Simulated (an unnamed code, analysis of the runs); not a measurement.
# Scatterers in a linear Tl chain, part 4 of 6

Wanted: T(E), conductance and thermopower of the chain with each of a few defects.

unnamed code; DFT PBE, plane waves, PAW; relaxation of a chain's period (the session's first sound run).

So far, conductance of the junction (G₀): step 5 (transmission, 14 atoms, spin none, defect HH set into the …) 0.723. Also conductance of the lead as this run defines it (G₀): step 3 (the perfect wire) 2.99.

**7. Relaxing the junction, 12 atoms, spin none, defect two Tl replaced by S, 2 periods apart**

This step: DFT PBE, plane waves, PAW; relaxation of a junction in a chain, ends held (unnamed code).

System of this step: linear Tl chain, two Tl replaced by S, 2 periods apart. The cell holds 12 atoms: 10 Tl and 2 S. Its edges and angles: a = 7.500 Å, b = 7.500 Å, c = 34.883 Å, α = 90.0°, β = 90.0°, γ = 90.0°. Regions: held atoms, 8 atoms (8 Tl); free atoms, 4 atoms (2 Tl and 2 S). Vacuum lies along a and b. The structure's axis is c.

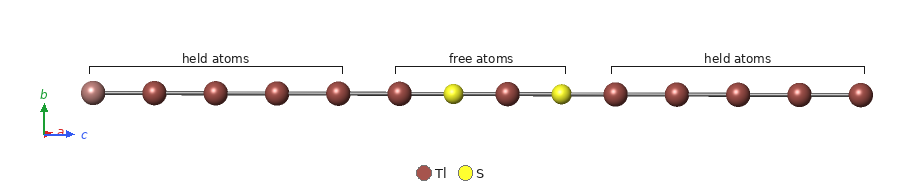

The cell of this step (thallium brown, sulfur yellow). Some periodic images of atoms are drawn too.

4 atoms at the defect are free to relax, while 8 stay where the perfect chain has them, so that the ends still repeat as a lead.

input.yaml reads:

```yaml
crystal:
  lattice:
    - [7.5, 0.0, 0.0]
    - [0.0, 7.5, 0.0]
    - [0.0, 0.0, 34.88281719]
  atoms:
    - { symbol: Tl, position: [0.5, 0.5, 0.0] }
    - { symbol: Tl, position: [0.5, 0.5, 0.086773422] }
    - { symbol: Tl, position: [0.5, 0.5, 0.173546845] }
    - { symbol: Tl, position: [0.5, 0.5, 0.260320267] }
    - { symbol: Tl, position: [0.5, 0.5, 0.34709369] }
    - { symbol: S, position: [0.5, 0.5, 0.423546845] }
    - { symbol: Tl, position: [0.5, 0.5, 0.5] }
    - { symbol: S, position: [0.5, 0.5, 0.576453155] }
    - { symbol: Tl, position: [0.5, 0.5, 0.65290631] }
    - { symbol: Tl, position: [0.5, 0.5, 0.739679733] }
    - { symbol: Tl, position: [0.5, 0.5, 0.826453155] }
    - { symbol: Tl, position: [0.5, 0.5, 0.913226578] }
kpoints:
  mp_grid: { grid: [1, 1, 2] }
scf:
  occupations: { method: fermi_dirac, width: 0.05 }
hamiltonian:
  xc: pbe
relax:
  constraints: [{ sites: [0, 1, 2, 3, 8, 9, 10, 11] }]
  f_tol: 0.03
  max_steps: 40
```

Started as:

```
dft run input.yaml --threads 4 --pin off --max-ram 8192MiB --backend cpu --events-out ev --progress --plain --runs-dir out
```

Numbers of over 12 decimals in the logs are rounded to 6 here.

Output:

```text
Warning: crystal.symmetry: narrowed to the stabiliser of the relax constraints — unitary ops 16 → 8; lowered at sites 4, 8 (the operations that carried what is held of a site onto what its image site leaves free; the constrained walk keeps no symmetry that its constraints do not admit)
[...]
Crystal: 12 atoms, lattice volume = 1962.158 Å³
Basis set: ecut = 420 eV, 38445 PW (Γ), exchange–correlation on 108×108×480 points (8 copies of the dense FFT grid, shifted against one another)
Bands: 86, of which v1, the nominal top of the filled ones, is band 71 counted from 1 (70 counted from 0)
Symmetry: 8 space group operations
k-points: 2
[...]
SCF iter   1: F=—  HF=-116236.345090 eV  |F-HF|=—  |Δ(HF+E_count)|=         —  Δρ=2.24e-3  dr2=2.73e0  ethr=1.77e-3  ⟨swp⟩=5.0  Hψ=559  notcnv=0
[...]
SCF iter   9: F=-116236.299001 eV  HF=-116236.299006 eV  |F-HF|=5.57e-6  |Δ(HF+E_count)|=   3.50e-6  Δρ=1.46e-5  dr2=1.04e-5  ethr=1.58e-8  ⟨swp⟩=4.0  Hψ=614  notcnv=0
SCF 1 converged in 9 iterations: F = -116236.299001 eV  dr2 = 1.04e-5
[...]
relax step   1: F+E_penalty+E_count = -116236.29900081 eV  Δ(F+E_penalty+E_count) = +0.000e0 eV  max|allowed force component| = 1.838e0 eV/Å  Δτ_max = 0.0000 Å  (9 SCF iters, dr2 threshold 2.25e-5 eV, accepted)
[...]
SCF iter   9: F=-116236.697136 eV  HF=-116236.697154 eV  |F-HF|=1.82e-5  |Δ(HF+E_count)|=   1.04e-5  Δρ=1.57e-5  dr2=2.49e-5  ethr=7.04e-8  ⟨swp⟩=3.0  Hψ=557  notcnv=0
SCF 2 converged in 9 iterations: F = -116236.697136 eV  dr2 = 2.49e-5
relax step   2: F+E_penalty+E_count = -116236.69713581 eV  Δ(F+E_penalty+E_count) = -3.981e-1 eV  max|allowed force component| = 9.579e-1 eV/Å  Δτ_max = 0.1975 Å  (9 SCF iters, dr2 threshold 1.00e-4 eV, accepted)
[...]
SCF iter   8: F=-116236.775713 eV  HF=-116236.775748 eV  |F-HF|=3.47e-5  |Δ(HF+E_count)|=   1.59e-6  Δρ=1.71e-5  dr2=4.25e-5  ethr=4.04e-8  ⟨swp⟩=4.0  Hψ=550  notcnv=0
SCF 3 converged in 8 iterations: F = -116236.775713 eV  dr2 = 4.25e-5
relax step   3: F+E_penalty+E_count = -116236.77571284 eV  Δ(F+E_penalty+E_count) = -7.858e-2 eV  max|allowed force component| = 7.654e-1 eV/Å  Δτ_max = 0.1950 Å  (8 SCF iters, dr2 threshold 5.73e-5 eV, accepted)
[...]
relax step   4: F+E_penalty+E_count = -116236.74013156 eV  Δ(F+E_penalty+E_count) = +3.558e-2 eV  max|allowed force component| = 7.990e-1 eV/Å  Δτ_max = 0.2000 Å  (7 SCF iters, dr2 threshold 1.00e-4 eV, rejected (line search))
[...]
relax step   5: F+E_penalty+E_count = -116236.81064780 eV  Δ(F+E_penalty+E_count) = -3.493e-2 eV  max|allowed force component| = 1.205e-1 eV/Å  Δτ_max = 0.0599 Å  (13 SCF iters, accepted)
[...]
relax step   6: F+E_penalty+E_count = -116236.81139227 eV  Δ(F+E_penalty+E_count) = -7.445e-4 eV  max|allowed force component| = 6.328e-2 eV/Å  Δτ_max = 0.0290 Å  (8 SCF iters, dr2 threshold 9.08e-7 eV, accepted)
SCF iter   1: F=—  HF=-116236.812573 eV  |F-HF|=—  |Δ(HF+E_count)|=         —  Δρ=1.33e-4  dr2=1.08e-3  ethr=8.98e-6  ⟨swp⟩=3.0  Hψ=400  notcnv=0  defer=1
[...]
SCF iter   9: F=-116236.812027 eV  HF=-116236.812027 eV  |F-HF|=1.91e-8  |Δ(HF+E_count)|=   6.62e-9  Δρ=5.69e-7  dr2=2.84e-8  ethr=7.04e-11  ⟨swp⟩=4.0  Hψ=608  notcnv=0
SCF 7 converged in 9 iterations: F = -116236.812027 eV  dr2 = 2.84e-8
relax step   7: F+E_penalty+E_count = -116236.81202677 eV  Δ(F+E_penalty+E_count) = -6.345e-4 eV  max|allowed force component| = 1.849e-2 eV/Å  Δτ_max = 0.0145 Å  (9 SCF iters, accepted)
SCF converged after 9 iterations
Free energy (F): -116236.812027 eV
[...]
Internal energy: -116236.587964 eV  (E = F + TS)
E sigma→0 (E₀):  -116236.699996 eV
Entropy (-TS):   -0.224062 eV (-18.672 meV/atom)
Fermi energy:    -1.177691 eV
[...]
--- Forces (eV/Å), atoms counted from 1 ---
  atom   1  Tl     0.00000000     0.00000000     0.03843792
  atom   2  Tl     0.00000000     0.00000000    -0.02560458
  atom   3  Tl     0.00000000     0.00000000    -0.34250167
  atom   4  Tl     0.00000000     0.00000000     0.31186101
  atom   5  Tl     0.00000000     0.00000000     0.00723943
  atom   6  S      0.00000000     0.00000000     0.01305956
  atom   7  Tl     0.00000000     0.00000000    -0.00084816
  atom   8  S      0.00000000     0.00000000     0.01849349
  atom   9  Tl    -0.00000000     0.00000000    -0.40999054
  atom  10  Tl    -0.00000000     0.00000000     0.07628530
  atom  11  Tl    -0.00000000     0.00000000     0.23742332
  atom  12  Tl    -0.00000000     0.00000000     0.07621494
  max |Σ_I F_I| component: 7.00e-5 eV/Å
--- Relaxed structure (7 steps of the walk, 6 accepted, 0 SCFs on fresh bases) ---
  F+E_penalty+E_count = -116236.81202677 eV   max|allowed force component| = 1.849e-2 eV/Å
  atoms:
    - { symbol: Tl, position: [0.5, 0.5, 0.0] }
    - { symbol: Tl, position: [0.5, 0.5, 0.086773] }
    - { symbol: Tl, position: [0.5, 0.5, 0.173546845] }
    - { symbol: Tl, position: [0.5, 0.5, 0.260320] }
    - { symbol: Tl, position: [0.5, 0.5, 0.355102] }
    - { symbol: S, position: [0.5, 0.5, 0.424165] }
    - { symbol: Tl, position: [0.5, 0.5, 0.503094] }
    - { symbol: S, position: [0.5, 0.5, 0.584565] }
    - { symbol: Tl, position: [0.5, 0.5, 0.652906] }
    - { symbol: Tl, position: [0.5, 0.5, 0.739679733] }
    - { symbol: Tl, position: [0.5, 0.5, 0.826453] }
    - { symbol: Tl, position: [0.5, 0.5, 0.913226578] }
```

Run time: 53 s. Hardware: 4 threads of Intel Xeon Platinum 8259CL at 2.50GHz (Skylake/Cascade Lake), shared host; peak memory 2.2 GiB; 3.3 min of CPU time.

Step by step:

```
step  energy less that of the first step (eV)  largest force component (eV/Å)
   1                                   0.0000                          1.8384
   2                                  -0.3981                          0.9579
   3                                  -0.4767                          0.7654
   4                                  -0.4411                          0.7990
   5                                  -0.5116                          0.1205
   6                                  -0.5124                          0.0633
   7                                  -0.5130                          0.0185
```

Relaxation step 4 was tried and not accepted.

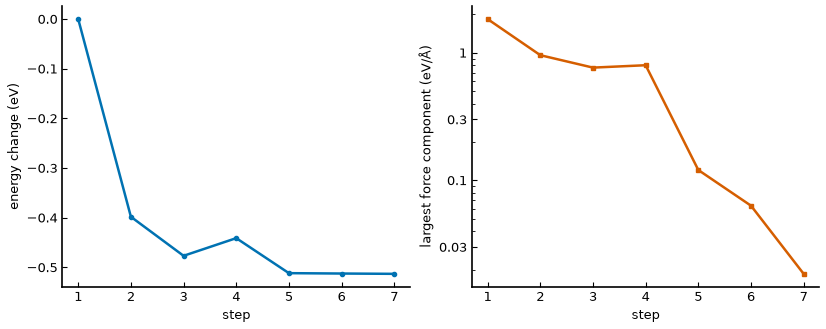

Energy and largest force along the relaxation.

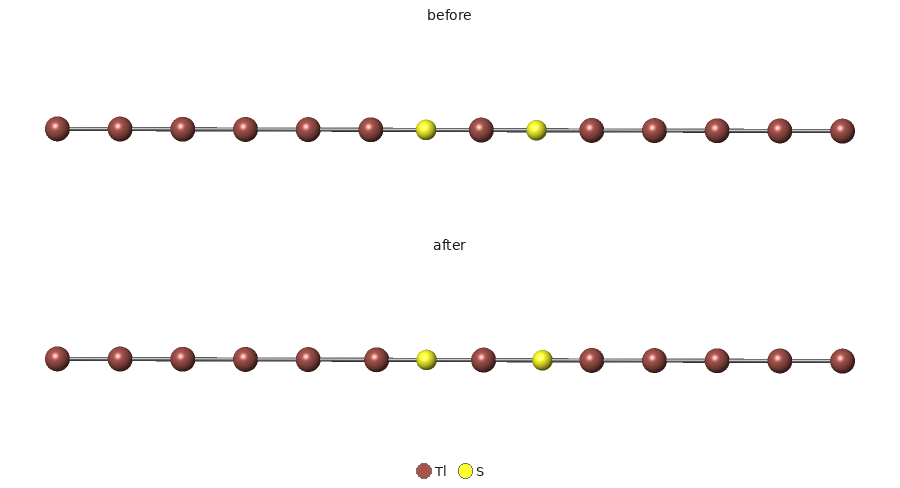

The structure before and after the relaxation, drawn at the same scale.

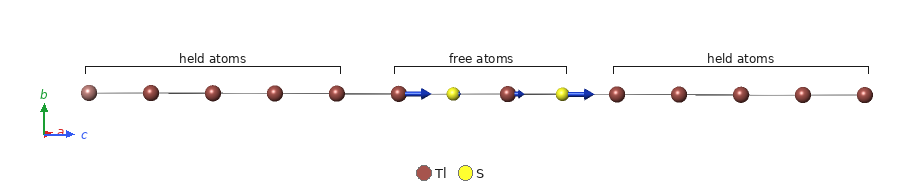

Displacements in the relaxation, exaggerated; the longest in the cell stands for 0.28 Å. Some periodic images of atoms are drawn too.

The atoms that moved most (Å):

```csv
atom,dx,dy,dz,length
S8,0.000,0.000,0.283,0.283
Tl5,0.000,0.000,0.279,0.279
Tl7,0.000,0.000,0.108,0.108
S6,0.000,0.000,0.022,0.022
```

Final coordinates:

```cif
data_structure
_symmetry_space_group_name_H-M 'P 1'
_symmetry_Int_Tables_number 1
_cell_length_a 7.5000
_cell_length_b 7.5000
_cell_length_c 34.8828
_cell_angle_alpha 90.000
_cell_angle_beta 90.000
_cell_angle_gamma 90.000
_cell_volume 1962.16
loop_
_atom_site_label
_atom_site_type_symbol
_atom_site_fract_x
_atom_site_fract_y
_atom_site_fract_z
_atom_site_occupancy
Tl1 Tl 0.50000 0.50000 0.00000 1
Tl2 Tl 0.50000 0.50000 0.08677 1
Tl3 Tl 0.50000 0.50000 0.17355 1
Tl4 Tl 0.50000 0.50000 0.26032 1
Tl5 Tl 0.50000 0.50000 0.35510 1
S6 S 0.50000 0.50000 0.42416 1
Tl7 Tl 0.50000 0.50000 0.50309 1
S8 S 0.50000 0.50000 0.58456 1
Tl9 Tl 0.50000 0.50000 0.65291 1
Tl10 Tl 0.50000 0.50000 0.73968 1
Tl11 Tl 0.50000 0.50000 0.82645 1
Tl12 Tl 0.50000 0.50000 0.91323 1
```

This step gave:

```
energy at zero smearing : -116236.7000 eV
```

The largest force component on a free atom ends at 0.018 eV/Å, under the limit of 0.03. The first S ends nearest to Tl at 2.41 Å and Tl at 2.75 Å.

**8. Transmission, 12 atoms, spin none, defect two Tl replaced by S, 2 periods apart**

This step: DFT PBE, plane waves, PAW; transmission of a junction in a chain (unnamed code).

The transmission is computed for this geometry in the same way.

input.yaml reads:

```yaml
crystal:
  lattice:
    - [7.5, 0.0, 0.0]
    - [0.0, 7.5, 0.0]
    - [0.0, 0.0, 34.88281719]
  atoms:
    - { symbol: Tl, position: [0.5, 0.5, 0.0] }
    - { symbol: Tl, position: [0.5, 0.5, 0.086773422] }
    - { symbol: Tl, position: [0.5, 0.5, 0.173546845] }
    - { symbol: Tl, position: [0.5, 0.5, 0.260320267] }
    - { symbol: Tl, position: [0.5, 0.5, 0.3551024623] }
    - { symbol: S, position: [0.5, 0.5, 0.4241646254] }
    - { symbol: Tl, position: [0.5, 0.5, 0.5030939128] }
    - { symbol: S, position: [0.5, 0.5, 0.5845646704] }
    - { symbol: Tl, position: [0.5, 0.5, 0.65290631] }
    - { symbol: Tl, position: [0.5, 0.5, 0.739679733] }
    - { symbol: Tl, position: [0.5, 0.5, 0.826453155] }
    - { symbol: Tl, position: [0.5, 0.5, 0.913226578] }
kpoints:
  mp_grid: { grid: [1, 1, 4] }
scf:
  occupations: { method: fermi_dirac, width: 0.05 }
hamiltonian:
  xc: pbe
output:
  transmission:
    e_range: [-2, 2]
    de: 0.035
    kmesh: [1, 1]
    reduced_basis: true
    leads: [[11, 0]]
  dos: { projected: true, e_range: [-4, 3] }
  write_potential: true
  write_density: true
  volumetric_format: npy
```

Output:

```text
[...]
Crystal: 12 atoms, lattice volume = 1962.158 Å³
Basis set: ecut = 420 eV, 38445 PW (Γ)
Bands: 86, of which v1, the nominal top of the filled ones, is band 71 counted from 1 (70 counted from 0)
Symmetry: 8 space group operations
[...]
k-points: 3 of 4 (time reversal used)
[...]
SCF iter   1: F=—  HF=-116236.915643 eV  |F-HF|=—  |Δ(HF+E_count)|=         —  Δρ=2.43e-3  dr2=2.33e0  ethr=1.77e-3  ⟨swp⟩=5.3  Hψ=1008  notcnv=0
[...]
SCF iter  14: F=-116236.824470 eV  HF=-116236.824470 eV  |F-HF|=4.09e-8  |Δ(HF+E_count)|=  2.62e-10  Δρ=9.33e-7  dr2=6.87e-8  ethr=7.04e-11  ⟨swp⟩=7.3  Hψ=743  notcnv=0
SCF 1 converged in 14 iterations: F = -116236.824470 eV  dr2 = 6.87e-8
[...]
transmission: 44 of 264 steps passed
transmission: 88 of 264 steps passed
[...]
transmission: 264 of 264 steps passed
[...]
SCF converged after 14 iterations
Free energy (F): -116236.824470 eV
[...]
Internal energy: -116236.609267 eV  (E = F + TS)
E sigma→0 (E₀):  -116236.716869 eV
Entropy (-TS):   -0.215203 eV (-17.934 meV/atom)
Fermi energy:    -1.182091 eV
[...]
--- Band table (eV) ---
  k-point 0: bands = [... 67 lower, -2.0356, -1.6699, -1.2578, -1.2578, -1.1147, -1.1147, -0.7902, -0.7902, ... 11 higher]
  k-point 1: bands = [... 67 lower, -2.2228, -1.4425, -1.2568, -1.2568, -1.1171, -1.1171, -0.7866, -0.7866, ... 11 higher]
  k-point 2: bands = [... 67 lower, -2.2707, -1.2558, -1.2558, -1.2402, -1.1194, -1.1194, -0.7830, -0.7830, ... 11 higher]
--- Transmission ---
  basis      : 497 plane waves across, 44 finite elements along
  points     : 1, standing for a mesh of 1 x 1
[...]
filled         : 38.2 meV under the level at which it is neutral
    channels       : 3.000000e0 a spin
[...]
junction   : crystal 0 to crystal 0, 1.51 to 33.37 Å
    transmission   : 3.636372e-1 a spin
[...]
conductance    : 4.9941e13 S/m² at 300 K (5.0445e13 on every other energy)
[...]
resistance     : 1.7568e-2 Ω µm² beyond half of each lead's own
```

The job ended after 57 s (4 threads; peak memory 2.3 GiB).

Numbers from this step:

| Item | Value |
| --- | --- |
| energy at zero smearing | -116236.7169 eV |
| transmission at the energy nearest the Fermi level, one spin | 0.3636 |
| step of the lead's Hamiltonian | 21.8 meV |
| conductance of the junction | 0.3626 G₀ |

Transmission, one spin against energy, zero at the Fermi level:

```
energy (eV)  transmission, one spin
    -2.0000                       0
    -1.7550                       0
    -1.5100                       0
    -1.2650                       0
    -0.9850                   0.661
    -0.7400                   0.589
    -0.4950                   0.506
    -0.2500                   0.428
    -0.0050                   0.364
     0.2400                   0.306
     0.4850                   0.261
     0.7650                   0.224
     1.0100                   0.202
     1.2550                   0.191
     1.5000                   0.198
     1.7450                   0.252
```

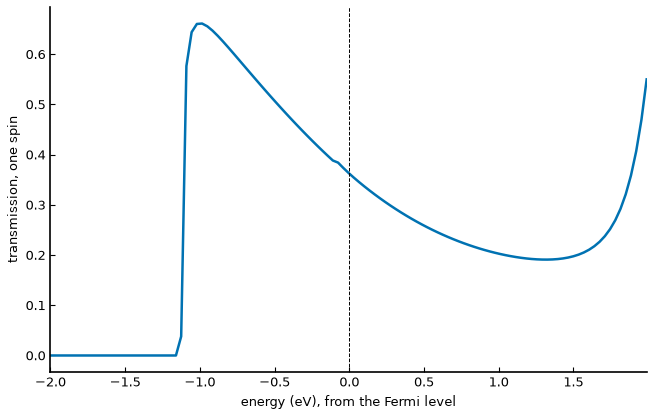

Transmission, one spin against energy.

Table of open channels of the lead, one spin by energy, zero at the Fermi level:

| energy (eV) | open channels of the lead, one spin |
| --- | --- |
| -1.510 | 0 |
| -0.985 | 1 |
| -0.495 | 1 |
| -0.005 | 3 |
| 0.485 | 3 |
| 1.010 | 3 |
| 1.500 | 3 |

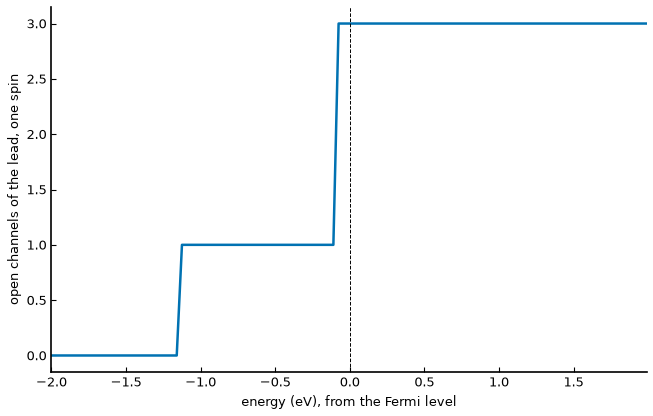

Open channels of the lead, one spin, plotted against energy.

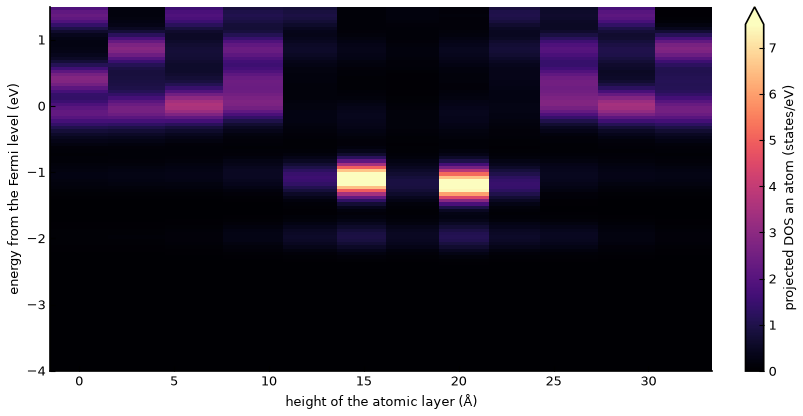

Projected DOS an atom over height of the atomic layer and energy from the Fermi level. Layers: Tl Tl Tl Tl Tl S Tl S Tl Tl Tl Tl (hydrogen named only where alone); broadened by a Gaussian of 0.15 eV, since few k-points sample the long cell.

The conductance is 0.363 G₀, with 3 channels a spin open in the lead. The lead's Hamiltonian steps by 21.8 meV, which the program lets pass, though it counts in the error estimate.

**9. Landauer integrals, 12 atoms**

This step: Landauer integrals over the computed T(E), interpolated linearly between its energies (analysis of the runs above).

Numbers from this step:

```
conductance at 300 K, interpolated from T(E) : 0.3626 G₀
thermopower at 300 K                         : 5.306 μV/K
Lorenz number over L0                        : 0.9986
```

T(E) held rigid; rough near sharp steps of T(E). Conductance at 300 K against shift of the leads' level:

```
shift of the leads' level (eV)  conductance at 300 K (G₀)
                         -1.25                    0.00304
                         -1.00                      0.642
                         -0.75                      0.593
                         -0.50                      0.507
                         -0.25                      0.428
                          0.00                      0.363
                          0.25                      0.304
                          0.50                      0.259
                          0.75                      0.226
                          1.00                      0.203
                          1.25                      0.192
                          1.50                      0.198
```

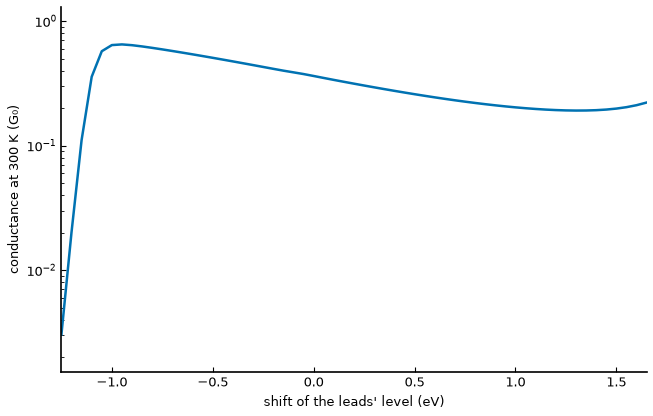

Conductance at 300 K against shift of the leads' level.

T(E) held rigid; rough near sharp steps of T(E). Table of thermopower at 300 K by shift of the leads' level:

```
shift of the leads' level (eV)  thermopower at 300 K (μV/K)
                         -1.25                         -527
                         -1.00                        -8.42
                         -0.75                         4.25
                         -0.50                         4.79
                         -0.25                         5.06
                          0.00                         5.31
                          0.25                         4.95
                          0.50                         4.42
                          0.75                         3.62
                          1.00                         2.48
                          1.25                        0.644
                          1.50                        -3.26
```

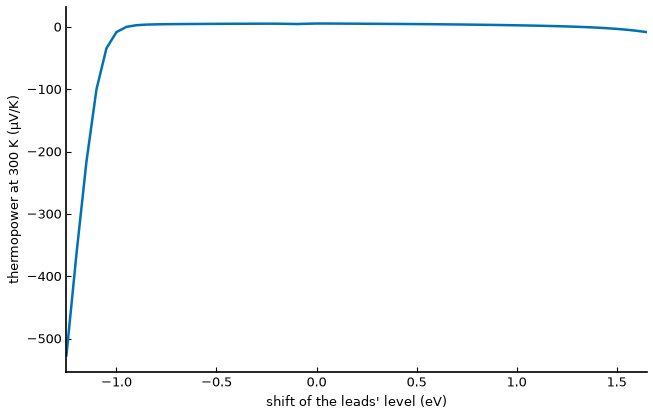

Thermopower at 300 K, plotted against shift of the leads' level.

The two levels move by half the bias each and T(E) is held rigid. The current from the zero-bias T(E) by bias:

| bias (V) | current from the zero-bias T(E) (μA) |
| --- | --- |
| 0.000 | 0 |
| 0.100 | 2.81 |
| 0.200 | 5.62 |
| 0.300 | 8.43 |
| 0.400 | 11.2 |
| 0.500 | 14.1 |
| 0.600 | 16.9 |
| 0.700 | 19.8 |
| 0.800 | 22.7 |
| 0.900 | 25.6 |
| 1.000 | 28.6 |
| 1.100 | 31.5 |
| 1.200 | 34.6 |
| 1.300 | 37.6 |
| 1.400 | 40.7 |
| 1.500 | 43.9 |
| 1.600 | 47.1 |
| 1.700 | 50.3 |
| 1.800 | 53.6 |
| 1.900 | 56.9 |
| 2.000 | 60.2 |

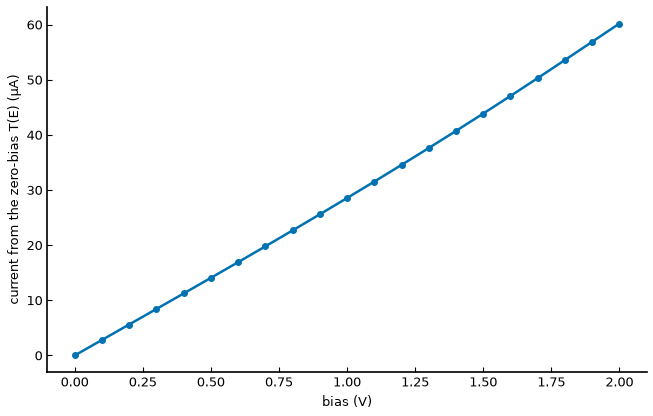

Current from the zero-bias T(E), plotted against bias.

The thermopower is 5.31 μV/K. The Lorenz ratio is 1.00, where the Wiedemann-Franz law gives 1. Moving the level by up to 0.1 eV either way gives 4.5 to 5.3 μV/K.

(Part 4 of 6 ends here.)

[Logs are printed without paths, hosts, clocks, repeated set-up lines and the standing remarks that a program may print on its own settings, such as how far it seeks lower states.]

[Hosts, paths, dates, database ids (printed as entryN), source tags and the programs' standing remarks are cut or masked in the printed files.]
